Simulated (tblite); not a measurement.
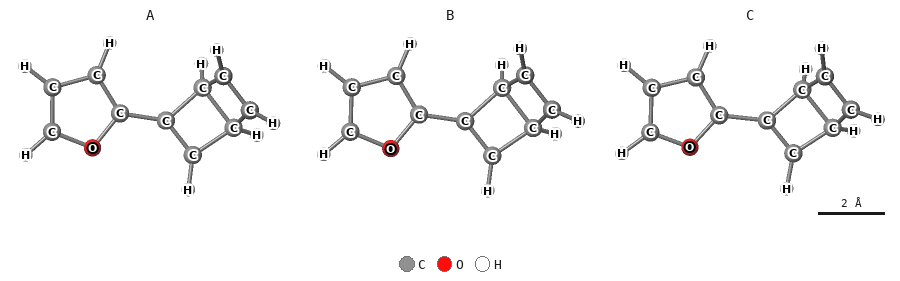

3 geometries from one relaxation of C₁₀H₈O, in shuffled order. A ball-and-stick model, seen at a tilt.

The calculation used GFN2-xTB geometry optimisation, gas phase (tblite). 

Put them in the order of the run, from the start to the converged end.

Answer. C, B, A. They are steps 0, 7, 50, at +1.011 eV, +0.050 eV relative to the last. After 50 geometry steps the energy has fallen by 1.011 eV. The atom that moves furthest after the best rigid fit is an H atom (0.21 Å). By element the largest moves are H 0.21 Å, C 0.14 Å, O 0.08 Å. Some distances before and after: C–C 1.441 → 1.518 Å, C–C 1.500 → 1.557 Å, C–C 1.295 → 1.343 Å, C–C 1.474 → 1.427 Å. Bond angles that change, for instance: C–C–H 111.2° → 124.2°, C–C–H 117.0° → 124.3°, C–C–C 120.7° → 113.7°. Cost: 0.38 s on 1 thread of Intel(R) Xeon(R) Platinum 8488C, with other jobs on the host.
